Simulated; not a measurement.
# Zn2C (model cell, started as antifluorite): vibrational entropy S against temperature, fitted and tested on a withheld row

System: Zn2C (model cell, started as antifluorite), 1 C and 2 Zn in the cell, space group Fm-3m. Cell as run: a = 3.628, b = 3.628, c = 3.628 Å, angles 60.0, 60.0, 60.0°, 3 atoms. From the study “Zn2C (model cell, started as antifluorite): from the cell to its phonons”.

Method: DFT PBEsol, scalar-relativistic, plane waves, PAW. Settings shared by all rows: cutoff 420 eV, 12×12×12 k-mesh, 4×4×4 q-mesh, Methfessel-Paxton occupations, smearing width 0.15 eV. The program's warnings: phonon interpolation lacks dipole term, phonon interpolation lacks quadrupole term and unresolved pair at count. The starting cell was built on a prototype and not taken from a measurement, so the phase need not exist. These are harmonic frequencies at zero temperature: anharmonic shifts, linewidths and thermal expansion are left out.

Harmonic thermodynamic functions per atom, from the density of states. Interpolated from a 4×4×4 q mesh.

The table, with one value held back:

```csv
temperature (K),vibrational entropy S (J/mol-atom/K)
0,0.00
50,2.63
100,8.47
200,19.25
300,27.54
400,34.00
500,?
600,43.56
700,47.28
800,50.54
900,53.42
1000,56.01
```

What vibrational entropy S should the row at temperature = 500 K hold? Fit a suitable law to the other rows.

**Law.** At high temperature the harmonic entropy is S = 3R [ln(T/θ₀) + 1] + b/T², with kθ₀ the geometric mean of ħω, so S − 3R ln T is a straight line in 1/T² (3R = 24.943 J/(mol K), T in K). Only rows from 300 K up are used. In symbols, S − 3R ln T = c0 + c1 (10⁴/T²), with vibrational entropy S in J/mol-atom/K.

**Fit.** Least squares on 7 rows: the means are 0.0371096 for 10⁴/T² and -115.864 for S − 3R ln T; the sums about the means are Sxx = 0.00829651 and Sxy = 0.128485. So c1 = Sxy/Sxx = 15.4866 and c0 = -115.864 − c1 × 0.0371096 = -116.439.

```csv
temperature (K),10⁴/T²,S − 3R ln T,computed,fit,computed − fit
300,0.11111,-114.7317,27.54,27.553,-0.013
400,0.0625,-115.4475,34.00,33.976,0.024
600,0.027778,-116.0012,43.56,43.552,0.008
700,0.020408,-116.1262,47.28,47.283,-0.003
800,0.015625,-116.1969,50.54,50.540,0.000
900,0.012346,-116.2549,53.42,53.427,-0.007
1000,0.01,-116.2929,56.01,56.019,-0.009
```

The intercept is 3R (1 − ln θ₀), so θ₀ = exp(1 − c0/3R) = 289 K, or 201 cm⁻¹.

**Prediction.** At temperature = 500 K, 10⁴/T² = 0.04, the fit gives S − 3R ln T = -115.8195, so the law predicts 39.194 J/mol-atom/K. The computed value is 39.21 J/mol-atom/K, 0.016 above the prediction (under 0.1 % of it). The row lies between fitted rows, so this is an interpolation.

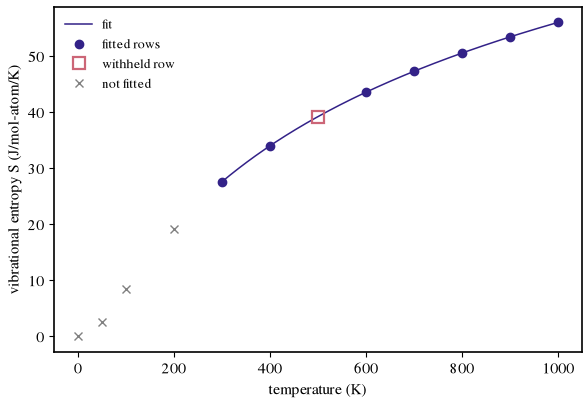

The rows, the fitted law and the withheld row.

Measured cost: 2.3 min on 4 threads of AMD EPYC 9R45 (Zen 5), shared host (DFPT phonons, PBEsol, Zn2C, 3 atoms, k-mesh 12×12×12, cutoff 420 eV, q-mesh 4×4×4).

[Logs are printed without paths, hosts, clocks, repeated set-up lines and the standing remarks that a program may print on its own settings, such as how far it seeks lower states.]

[Hosts, paths, dates, database ids (printed as entryN), source tags and the programs' standing remarks are cut or masked in the printed files.]
